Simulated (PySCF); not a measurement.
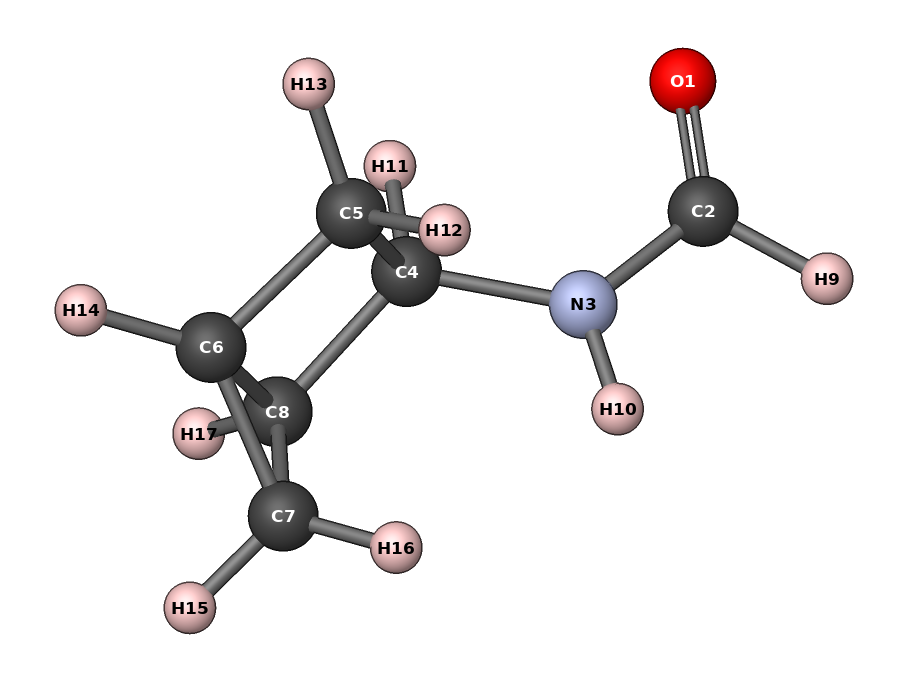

The questions are on isotropic NMR shieldings of the H atoms. Geometry: a frame of a GFN2-xTB molecular-dynamics simulation, not a minimum. Level of theory: GIAO PBE0/pcSseg-1 NMR shielding, non-relativistic, gas phase (PySCF 2.14.0).

**Which H atom is the most shielded (lowest chemical shift)?**

H15 (31.91 ppm).

**Which H atom is the least shielded (highest chemical shift)?**

H9 (23.80 ppm).

**How wide is the range of H shifts?**

8.11 ppm.

Give the isotropic NMR shieldings of the H atoms atom by atom.

```tsv
atom	σ (ppm)
H9	23.80
H10	28.32
H11	26.03
H12	30.36
H13	28.23
H14	29.06
H15	31.91
H16	31.58
H17	31.36
```

Cost: the PBE0/pcSseg-1 NMR shielding run behind this (17 atoms in its input) took 77 s on one thread (processor not recorded).
